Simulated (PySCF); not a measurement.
**Run report: CH4ClFO2Si, geometry relaxation**

The run: geometry relaxation of CH4ClFO2Si. Method and program: PBE0-D3(BJ)/def2-SVP geometry optimisation, gas phase (PySCF 2.14.0).

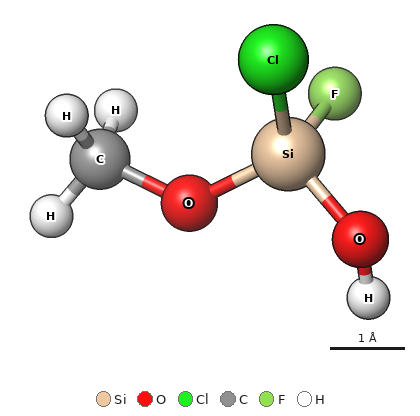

The input geometry (ball-and-stick view, seen at a tilt).

Key numbers

- outcome: converged
- total energy: −1039.668591 hartree
- dipole moment: 2.49 D
- point group: C1
- hardware: 1 CPU thread, shared host
- wall time: 1.8 min
- peak memory: 0.56 GiB

Input
```
{"job": {"xc": "PBE0", "basis": "def2-SVP", "d3": "d3bj", "grid": 2, "kind": "geom", "shake": 0.01}, "charge": 0, "multiplicity": 1}
Si     0.994050     0.204513     0.439774
O      2.360701    -0.345142    -0.118857
Cl     0.851812    -0.131815     2.371547
O     -0.175078    -0.399228    -0.456984
C     -1.603739    -0.230274    -0.377405
F      0.937284     1.834792     0.229630
H      2.550510    -0.413502    -1.052047
H     -1.961535    -0.612105     0.573586
H     -2.051377    -0.764193    -1.176615
H     -1.861077     0.831371    -0.431154
```

The first line tells a small driver script what to run in PySCF; the rest is the geometry in Å.

Launch command:
```bash
OMP_NUM_THREADS=1 python <driver script> task.json out
```

Output
```
step   0  E = -1039.65960309  max force = 0.049817
step   1  E = -1039.66788186  max force = 0.012880
step   2  E = -1039.66842230  max force = 0.005258
step   3  E = -1039.66850777  max force = 0.001483
step   4  E = -1039.66852486  max force = 0.000953
step   5  E = -1039.66853265  max force = 0.000536
step   6  E = -1039.66853722  max force = 0.000558
step   7  E = -1039.66854232  max force = 0.000618
step   8  E = -1039.66854840  max force = 0.000746
step   9  E = -1039.66855665  max force = 0.000560
step  10  E = -1039.66856600  max force = 0.000660
step  11  E = -1039.66857543  max force = 0.000475
step  12  E = -1039.66858398  max force = 0.000480
step  13  E = -1039.66859088  max force = 0.000360
optimisation converged
```

Trajectory as extended XYZ (Å, eV, eV/Å), 10 of the 14 frames kept, from step=0 to step=13
```
10
Properties=species:S:1:pos:R:3:forces:R:3 step=0 energy=-28290.57879
Si    0.9940    0.2045    0.4398   -0.6038   2.5617  -0.8630
O     2.3607   -0.3451   -0.1189    2.0115  -0.8000  -0.1792
Cl    0.8518   -0.1318    2.3716   -0.1574  -0.3404   1.5656
O    -0.1751   -0.3992   -0.4570   -2.2892  -0.6721  -0.7081
C    -1.6037   -0.2303   -0.3774    1.9998   0.7029   0.8928
F     0.9373    1.8348    0.2296    0.0030  -0.7295   0.3044
H     2.5505   -0.4135   -1.0520   -0.0587   0.0095  -0.2329
H    -1.9615   -0.6121    0.5736   -0.2547  -0.2814   0.4460
H    -2.0514   -0.7642   -1.1766   -0.5618  -0.6938  -1.0785
H    -1.8611    0.8314   -0.4311   -0.0888   0.2430  -0.1470
10
Properties=species:S:1:pos:R:3:forces:R:3 step=1 energy=-28290.80407
Si    1.1712    0.0481    0.4449   -0.2313  -0.6623   0.6155
O     2.5997   -0.5241   -0.0632    0.1931  -0.0019  -0.1178
Cl    0.9917   -0.3848    2.4411    0.0204   0.0089  -0.2004
O    -0.0429   -0.6205   -0.4128    0.4509   0.0339  -0.0781
C    -1.4091   -0.3899   -0.2493   -0.4603  -0.0736  -0.0802
F     1.0797    1.6367    0.3563   -0.0154   0.6137  -0.1858
H     2.7288   -0.6515   -1.0072   -0.0109  -0.0121  -0.0318
H    -1.7724   -0.7683    0.7220    0.0455   0.0207   0.0081
H    -1.9414   -0.9308   -1.0481   -0.0229   0.0617   0.0686
H    -1.6646    0.6806   -0.3256    0.0308   0.0110   0.0020
10
Properties=species:S:1:pos:R:3:forces:R:3 step=3 energy=-28290.82110
Si    1.1685    0.0355    0.4641   -0.0253   0.0350   0.0763
O     2.6054   -0.5095   -0.0684    0.0493  -0.0019   0.0167
Cl    1.0016   -0.3973    2.4499    0.0099   0.0182  -0.0716
O    -0.0338   -0.6334   -0.4093   -0.0024  -0.0146  -0.0346
C    -1.4110   -0.3936   -0.2505    0.0008   0.0187   0.0157
F     1.0640    1.6399    0.3362    0.0004  -0.0441   0.0078
H     2.7105   -0.6369   -1.0159   -0.0251  -0.0004  -0.0080
H    -1.7662   -0.7530    0.7299   -0.0017   0.0020  -0.0008
H    -1.9504   -0.9362   -1.0393   -0.0063  -0.0082   0.0009
H    -1.6479    0.6802   -0.3387    0.0005  -0.0046  -0.0024
10
Properties=species:S:1:pos:R:3:forces:R:3 step=4 energy=-28290.82156
Si    1.1680    0.0326    0.4654   -0.0018   0.0490   0.0047
O     2.6078   -0.5048   -0.0696    0.0186  -0.0033   0.0127
Cl    1.0053   -0.4015    2.4477    0.0013   0.0017  -0.0066
O    -0.0327   -0.6376   -0.4100   -0.0166  -0.0134  -0.0205
C    -1.4099   -0.3931   -0.2500    0.0252   0.0090   0.0071
F     1.0576    1.6365    0.3379   -0.0010  -0.0324   0.0112
H     2.7038   -0.6320   -1.0183   -0.0125  -0.0043  -0.0092
H    -1.7632   -0.7425    0.7347   -0.0040   0.0010   0.0026
H    -1.9522   -0.9423   -1.0320   -0.0063  -0.0066   0.0006
H    -1.6438    0.6802   -0.3478   -0.0029  -0.0007  -0.0025
10
Properties=species:S:1:pos:R:3:forces:R:3 step=6 energy=-28290.82190
Si    1.1682    0.0312    0.4660    0.0108  -0.0096  -0.0267
O     2.6092   -0.4983   -0.0768   -0.0099   0.0092  -0.0065
Cl    1.0136   -0.4127    2.4449   -0.0037  -0.0061   0.0287
O    -0.0309   -0.6424   -0.4111    0.0013   0.0076  -0.0002
C    -1.4064   -0.3913   -0.2482   -0.0014  -0.0069  -0.0018
F     1.0480    1.6337    0.3472    0.0006   0.0103   0.0002
H     2.6889   -0.6295   -1.0269    0.0025  -0.0082   0.0026
H    -1.7554   -0.7162    0.7465    0.0003   0.0029   0.0023
H    -1.9552   -0.9586   -1.0129   -0.0003  -0.0002   0.0030
H    -1.6392    0.6797   -0.3707   -0.0003   0.0009  -0.0017
10
Properties=species:S:1:pos:R:3:forces:R:3 step=7 energy=-28290.82204
Si    1.1693    0.0309    0.4652    0.0058  -0.0318  -0.0155
O     2.6091   -0.4956   -0.0838   -0.0144   0.0137  -0.0083
Cl    1.0199   -0.4194    2.4439   -0.0021  -0.0020   0.0130
O    -0.0307   -0.6431   -0.4112    0.0094   0.0173   0.0074
C    -1.4054   -0.3896   -0.2462   -0.0135  -0.0089  -0.0010
F     1.0456    1.6333    0.3527    0.0026   0.0163  -0.0039
H     2.6806   -0.6327   -1.0338    0.0052  -0.0086   0.0057
H    -1.7506   -0.6987    0.7550    0.0025   0.0030   0.0009
H    -1.9579   -0.9689   -0.9993    0.0026   0.0007   0.0027
H    -1.6390    0.6794   -0.3845    0.0019   0.0002  -0.0011
10
Properties=species:S:1:pos:R:3:forces:R:3 step=9 energy=-28290.82243
Si    1.1739    0.0309    0.4590   -0.0097  -0.0280   0.0215
O     2.6076   -0.4930   -0.1072   -0.0041   0.0090  -0.0030
Cl    1.0384   -0.4328    2.4380    0.0018   0.0092  -0.0288
O    -0.0334   -0.6376   -0.4118    0.0085   0.0199   0.0090
C    -1.4067   -0.3828   -0.2364   -0.0105  -0.0066   0.0036
F     1.0512    1.6345    0.3605    0.0052   0.0015  -0.0059
H     2.6602   -0.6564   -1.0542    0.0021  -0.0058   0.0043
H    -1.7366   -0.6532    0.7811    0.0023   0.0012  -0.0007
H    -1.9678   -0.9932   -0.9578    0.0020   0.0003   0.0002
H    -1.6459    0.6792   -0.4131    0.0025  -0.0006  -0.0001
10
Properties=species:S:1:pos:R:3:forces:R:3 step=10 energy=-28290.82268
Si    1.1775    0.0319    0.4525   -0.0130  -0.0056   0.0313
O     2.6060   -0.4951   -0.1229    0.0074   0.0014   0.0009
Cl    1.0489   -0.4356    2.4316    0.0019   0.0112  -0.0339
O    -0.0365   -0.6300   -0.4131   -0.0004   0.0099   0.0017
C    -1.4092   -0.3779   -0.2277    0.0013  -0.0037   0.0050
F     1.0619    1.6366    0.3594    0.0046  -0.0090  -0.0041
H     2.6481   -0.6799   -1.0663   -0.0024  -0.0034   0.0003
H    -1.7271   -0.6301    0.7981    0.0004  -0.0002  -0.0005
H    -1.9749   -1.0041   -0.9316   -0.0005  -0.0002  -0.0009
H    -1.6540    0.6797   -0.4221    0.0008  -0.0003   0.0003
10
Properties=species:S:1:pos:R:3:forces:R:3 step=12 energy=-28290.82317
Si    1.1839    0.0372    0.4383   -0.0021   0.0247   0.0068
O     2.6026   -0.5061   -0.1453    0.0155  -0.0059   0.0032
Cl    1.0589   -0.4226    2.4181   -0.0011   0.0030   0.0005
O    -0.0423   -0.6126   -0.4179   -0.0093  -0.0124  -0.0102
C    -1.4136   -0.3710   -0.2106    0.0100   0.0016   0.0030
F     1.0902    1.6429    0.3423    0.0002  -0.0089   0.0002
H     2.6281   -0.7301   -1.0807   -0.0073  -0.0009  -0.0040
H    -1.7108   -0.6146    0.8235   -0.0017  -0.0012   0.0008
H    -1.9859   -1.0097   -0.8977   -0.0023  -0.0004  -0.0010
H    -1.6704    0.6823   -0.4121   -0.0019   0.0005   0.0006
10
Properties=species:S:1:pos:R:3:forces:R:3 step=13 energy=-28290.82336
Si    1.1859    0.0408    0.4328    0.0030   0.0185  -0.0094
O     2.6016   -0.5111   -0.1508    0.0095  -0.0027   0.0016
Cl    1.0592   -0.4107    2.4139   -0.0020  -0.0009   0.0147
O    -0.0435   -0.6070   -0.4204   -0.0048  -0.0141  -0.0069
C    -1.4142   -0.3704   -0.2045    0.0038   0.0027   0.0008
F     1.1005    1.6464    0.3313   -0.0013  -0.0015   0.0010
H     2.6202   -0.7486   -1.0830   -0.0053  -0.0012  -0.0026
H    -1.7050   -0.6189    0.8302   -0.0008  -0.0010   0.0007
H    -1.9886   -1.0078   -0.8911   -0.0009  -0.0001  -0.0003
H    -1.6754    0.6829   -0.4005   -0.0014   0.0002   0.0004
```

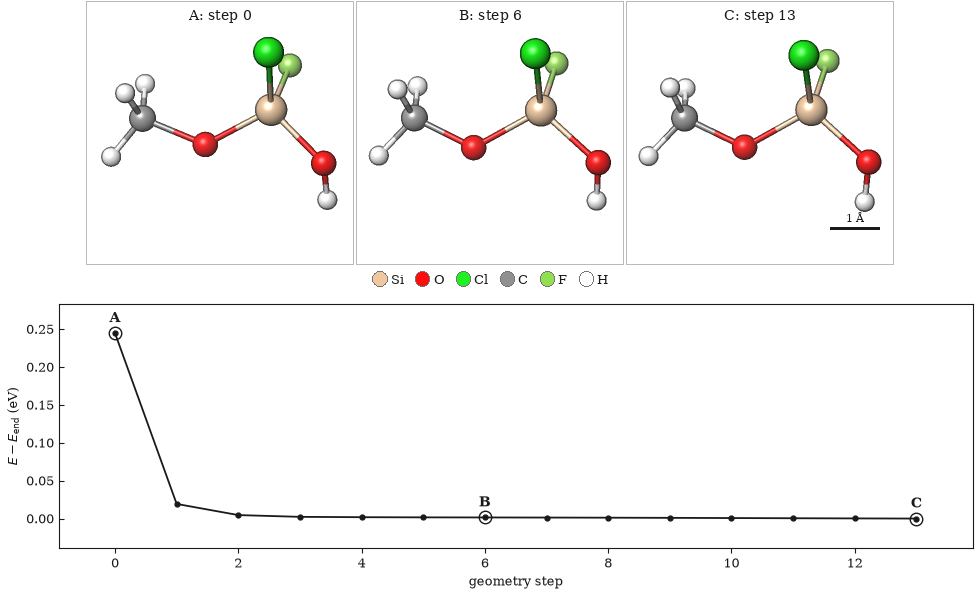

Frames of the relaxation (ball-and-stick view, seen at a tilt) above the curves, on which the letters mark them (steps are counted from 0).

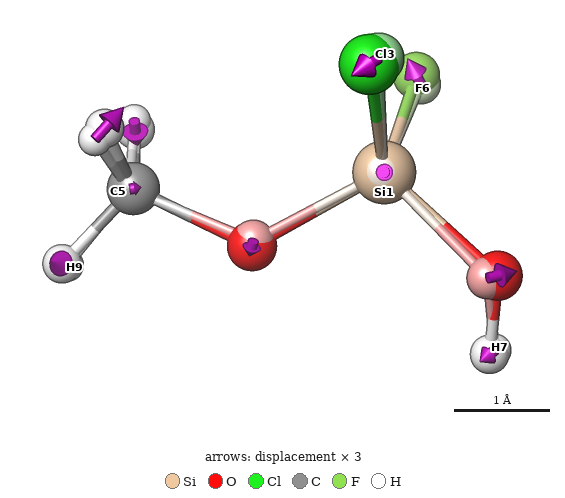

Start (faint) and end (solid) with the displacements as pink arrows, magnified 3 times (ball-and-stick view, seen at a tilt). The two geometries are laid on each other by the best rigid fit. The atom that moves furthest after the best rigid fit is H8 (0.16 Å). By element the largest moves are H 0.16 Å, Cl 0.13 Å, O 0.12 Å, F 0.11 Å, Si 0.06 Å, C 0.04 Å. Among the contacts that change: Si1–Cl3 1.966 → 2.036 Å, Si1–O2 1.575 → 1.628 Å, C5–H9 1.060 → 1.099 Å, Si1–O4 1.592 → 1.631 Å. Among the angles that change: Si1–O2–H7 123.0° → 116.6°, Si1–O4–C5 130.7° → 126.0°, Cl3–Si1–O4 115.8° → 112.0°. After 13 geometry steps the energy has fallen by 0.245 eV. The largest force component goes from 2.6 to 0.018 eV/Å. (Atoms are counted from 1 in the order of the input.)

Hardware: one thread of Arm Neoverse V1. The machine was shared with other jobs.
